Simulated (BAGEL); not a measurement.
**doublet GeF3 at 4 levels**

Wanted: a comparison of 4 runs (UHF/STO-3G, ROHF/cc-pVDZ, ROHF/6-31G*, UHF/6-31G*) of doublet GeF3. 

The calculation is run with BAGEL 1.2.2.

2 further runs of the same task are left out: 2 that didn't finish.

## (1) The molecule

The species is GeF3 (4 atoms), meant as a doublet with charge 0. SMILES of the parent species: `[F][Ge-]([F])[F]`. The shape comes from GFN2-xTB, which is rough for such elements, and wasn't checked as a minimum. That shape belongs to the parent species and isn't relaxed for this state.

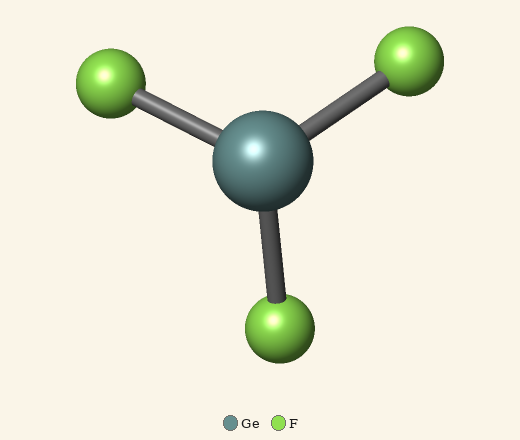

The structure, seen from a chosen angle (germanium teal, fluorine green).

## (2) The energy at UHF/STO-3G (density fitting with qzvpp-jkfit) (run 1)

hf.json reads:

```json
{ "bagel" : [

{
  "title" : "molecule",
  "basis" : "sto-3g",
  "df_basis" : "qzvpp-jkfit",
  "angstrom" : true,
  "geometry" : [
    { "atom" : "Ge", "xyz" : [      -0.007690,       0.004630,       0.667770 ] },
    { "atom" : "F", "xyz" : [       1.806220,      -0.034700,      -0.209550 ] },
    { "atom" : "F", "xyz" : [      -0.868040,       1.590930,      -0.240550 ] },
    { "atom" : "F", "xyz" : [      -0.930480,      -1.560860,      -0.217670 ] }
  ]
},

{ "title" : "uhf", "nopen" : 1 },

{ "title" : "print", "file" : "orbitals.molden", "orbitals" : true }

]}
```

Launch:

```console
BAGEL_NUM_THREADS=1 BAGEL hf.json > hf.out
```

The log of the run:

```text
* using 1 threads per process

  ===============================================================
  ===============================================================

  *** Geometry ***

  { "atom" : "Ge", "xyz" : [     -0.014532,      0.008749,      1.261902 ] },
  { "atom" : "F", "xyz" : [      3.413261,     -0.065573,     -0.395992 ] },
  { "atom" : "F", "xyz" : [     -1.640358,      3.006422,     -0.454574 ] },
  { "atom" : "F", "xyz" : [     -1.758352,     -2.949598,     -0.411337 ] },

  Number of auxiliary basis functions:      497

  Since a DF basis is specified, we compute 2- and 3-index integrals:
    o Being stored without compression. Storage requirement is 0.004 GB

  Number of basis functions:       33
  Number of electrons      :       59

    * METHOD: MOLECULE                             0.13

  *** Open-shell HF ***

  === Nuclear Repulsion ===
   267.4221014070

      * DIIS with orbital gradients will be used.

  === UHF iteration (sto-3g) ===
      0      -2345.42731054          0.04340285           0.05
      1      -2345.67697148          0.02090514           0.05
      2      -2345.72138731          0.00677624           0.05
      3      -2345.72904819          0.00153119           0.05
      4      -2345.73260166          0.00057398           0.05
      5      -2345.73330047          0.00053071           0.05
      6      -2345.73501631          0.00049014           0.05
      7      -2345.73738132          0.00037412           0.05
      8      -2345.73750031          0.00013190           0.05
      9      -2345.73750962          0.00005876           0.05
     10      -2345.73751030          0.00002134           0.05
     11      -2345.73751273          0.00001165           0.05
     12      -2345.73751311          0.00000645           0.05
     13      -2345.73751320          0.00000391           0.05
     14      -2345.73751323          0.00000196           0.05
     15      -2345.73751324          0.00000163           0.05
     16      -2345.73751324          0.00000118           0.05
     17      -2345.73751325          0.00000047           0.05
     18      -2345.73751325          0.00000036           0.05
     19      -2345.73751325          0.00000016           0.05
     20      -2345.73751325          0.00000014           0.05
     21      -2345.73751325          0.00000010           0.05
     22      -2345.73751325          0.00000006           0.05
     23      -2345.73751325          0.00000004           0.05
     24      -2345.73751325          0.00000002           0.05
     25      -2345.73751325          0.00000001           0.05
     26      -2345.73751325          0.00000001           0.05
    * SCF iteration converged.

    * S^2 (UHF) is 1.0812

    * Permanent dipole moment:
           (    0.026824,    -0.001353,    -0.635823) a.u.

    * METHOD: UHF                                  1.33

    * METHOD: PRINT                                0.00

  ===============================================================
```

It took 1.6 s on 1 thread of Arm Neoverse V2, shared host.

## (3) A single-point energy at ROHF/cc-pVDZ (density fitting with qzvpp-jkfit) (run 2)

input.json reads:

```json
{ "bagel" : [

{
  "title" : "molecule",
  "basis" : "cc-pvdz.json",
  "df_basis" : "qzvpp-jkfit",
  "angstrom" : true,
  "geometry" : [
    { "atom" : "Ge", "xyz" : [   -0.007690,    0.004630,    0.667770 ] },
    { "atom" : "F", "xyz" : [    1.806220,   -0.034700,   -0.209550 ] },
    { "atom" : "F", "xyz" : [   -0.868040,    1.590930,   -0.240550 ] },
    { "atom" : "F", "xyz" : [   -0.930480,   -1.560860,   -0.217670 ] }
  ]
},
{
  "title" : "rohf",
  "nopen" : 1
},
{
  "title" : "print",
  "file" : "orbitals.molden",
  "orbitals" : true
}

]}
```

The basis set cc-pVDZ is read from a file made from the Basis Set Exchange's data (not shown).

Launch:

```console
BAGEL_NUM_THREADS=1 BAGEL input.json > input.out
```

The log of the run:

```text
* using 1 threads per process

  ===============================================================
  ===============================================================

  *** Geometry ***

  { "atom" : "Ge", "xyz" : [     -0.014532,      0.008749,      1.261902 ] },
  { "atom" : "F", "xyz" : [      3.413261,     -0.065573,     -0.395992 ] },
  { "atom" : "F", "xyz" : [     -1.640358,      3.006422,     -0.454574 ] },
  { "atom" : "F", "xyz" : [     -1.758352,     -2.949598,     -0.411337 ] },

  Number of auxiliary basis functions:      497

  Since a DF basis is specified, we compute 2- and 3-index integrals:
    o Being stored without compression. Storage requirement is 0.019 GB

  Number of basis functions:       69
  Number of electrons      :       59

    * METHOD: MOLECULE                             0.18

  *** Open-shell HF ***

  === Nuclear Repulsion ===
   267.4221014070

      * DIIS with orbital gradients will be used.

  === ROHF iteration (cc-pvdz.json) ===
      0      -2373.13113161          0.04977011           0.11
      1      -2373.27310198          0.04799956           0.11
      2      -2373.42261944          0.03339620           0.11
      3      -2373.61417595          0.00186563           0.11
      4      -2373.61531682          0.00075204           0.11
      5      -2373.61578807          0.00038808           0.11
      6      -2373.61595196          0.00013790           0.11
      7      -2373.61602990          0.00005799           0.11
      8      -2373.61605384          0.00002712           0.11
      9      -2373.61605706          0.00000879           0.11
     10      -2373.61605928          0.00000126           0.11
     11      -2373.61606076          0.00000062           0.11
     12      -2373.61606080          0.00000025           0.11
     13      -2373.61606081          0.00000010           0.11
     14      -2373.61606081          0.00000004           0.11
     15      -2373.61606082          0.00000001           0.11
    * SCF iteration converged.

    * S^2 (ROHF) is 0.7500

    * Permanent dipole moment:
           (    0.021248,    -0.014232,    -1.997586) a.u.

    * METHOD: ROHF                                 1.87

    * METHOD: PRINT                                0.01

  ===============================================================
```

Run time: 2.2 s. Hardware: 1 thread of Arm Neoverse V2, shared host; peak memory 0.1 GiB.

Run 3 isn't shown in full; the table further down has it.

## (4) A single-point energy at UHF/6-31G(d) (density fitting with qzvpp-jkfit, spherical functions) (run 4)

input.json reads:

```json
{ "bagel" : [

{
  "title" : "molecule",
  "basis" : "6-31gs.json",
  "df_basis" : "qzvpp-jkfit",
  "angstrom" : true,
  "geometry" : [
    { "atom" : "Ge", "xyz" : [      -0.007690,       0.004630,       0.667770 ] },
    { "atom" : "F", "xyz" : [       1.806220,      -0.034700,      -0.209550 ] },
    { "atom" : "F", "xyz" : [      -0.868040,       1.590930,      -0.240550 ] },
    { "atom" : "F", "xyz" : [      -0.930480,      -1.560860,      -0.217670 ] }
  ]
},

{
  "title" : "uhf",
  "nopen" : 1
},

{
  "title" : "print",
  "file" : "orbitals.molden",
  "orbitals" : true
}

]}
```

The basis set 6-31G* is read from a file made from the Basis Set Exchange's data (not shown).

Launch:

```console
BAGEL_NUM_THREADS=1 BAGEL input.json > input.out
```

The log of the run:

```text
* using 1 threads per process

  ===============================================================
  ===============================================================

  *** Geometry ***

  { "atom" : "Ge", "xyz" : [     -0.014532,      0.008749,      1.261902 ] },
  { "atom" : "F", "xyz" : [      3.413261,     -0.065573,     -0.395992 ] },
  { "atom" : "F", "xyz" : [     -1.640358,      3.006422,     -0.454574 ] },
  { "atom" : "F", "xyz" : [     -1.758352,     -2.949598,     -0.411337 ] },

  Number of auxiliary basis functions:      497

  Since a DF basis is specified, we compute 2- and 3-index integrals:
    o Being stored without compression. Storage requirement is 0.022 GB

  Number of basis functions:       74
  Number of electrons      :       59

    * METHOD: MOLECULE                             0.20

  *** Open-shell HF ***

  === Nuclear Repulsion ===
   267.4221014070

      * DIIS with orbital gradients will be used.

  === UHF iteration (6-31gs.json) ===
      0      -2372.87374482          0.05798685           0.12
      1      -2373.02380367          0.05368967           0.12
      2      -2373.16528210          0.03989140           0.12
      3      -2373.33875774          0.00189334           0.12
      4      -2373.34120392          0.00089864           0.12
      5      -2373.34217068          0.00042048           0.12
      6      -2373.34256270          0.00022304           0.12
      7      -2373.34277802          0.00015092           0.12
      8      -2373.34292469          0.00008499           0.12
      9      -2373.34297532          0.00003087           0.12
     10      -2373.34297647          0.00001779           0.12
     11      -2373.34297715          0.00001104           0.12
     12      -2373.34297737          0.00000715           0.12
     13      -2373.34297755          0.00000472           0.12
     14      -2373.34297763          0.00000377           0.12
     15      -2373.34297772          0.00000286           0.12
     16      -2373.34297778          0.00000186           0.12
     17      -2373.34297781          0.00000100           0.12
     18      -2373.34297782          0.00000039           0.12
     19      -2373.34297782          0.00000022           0.12
     20      -2373.34297782          0.00000010           0.12
     21      -2373.34297782          0.00000007           0.12
     22      -2373.34297782          0.00000005           0.12
     23      -2373.34297782          0.00000004           0.12
     24      -2373.34297782          0.00000004           0.12
     25      -2373.34297782          0.00000003           0.12
     26      -2373.34297782          0.00000002           0.12
     27      -2373.34297782          0.00000001           0.12
    * SCF iteration converged.

    * S^2 (UHF) is 0.8226

    * Permanent dipole moment:
           (    0.031563,    -0.010748,    -1.811122) a.u.

    * METHOD: UHF                                  3.49

    * METHOD: PRINT                                0.01

  ===============================================================
```

Wall time 3.9 s (1 thread of Arm Neoverse V2, shared host); peak memory 0.11 GiB.

## (5) The series

| run | level | energy (Eh) | dipole moment (D) | ⟨S²⟩ | wall time |
| --- | --- | --- | --- | --- | --- |
| 1 | UHF/STO-3G (density fitting with qzvpp-jkfit) | -2345.737513 | 1.62 | 1.081 | 1.6 s |
| 2 | ROHF/cc-pVDZ (density fitting with qzvpp-jkfit) | -2373.616061 | 5.08 | 0.750 | 2.2 s |
| 3 | ROHF/6-31G* (density fitting with qzvpp-jkfit, spherical functions) | -2373.334444 | 4.89 | 0.750 | 2.7 s |
| 4 | UHF/6-31G* (density fitting with qzvpp-jkfit, spherical functions) | -2373.342978 | 4.60 | 0.823 | 3.9 s |

## (6) Outcome

| quantity | value |
| --- | --- |
| run 4: total energy | -2373.34298 Eh |
| run 4: dipole moment | 4.60 D |
| run 4: ⟨S²⟩ | 0.823 |

In words: The dipole moment (its size) runs from 1.62 D (UHF/STO-3G) to 5.08 D (ROHF/cc-pVDZ). The two ends differ in method and basis. In run 1 the basis is minimal, so the values are rough. Spin contamination of the reference: run 1 ⟨S²⟩ = 1.08. All runs together took 10 s, the longest 3.9 s.
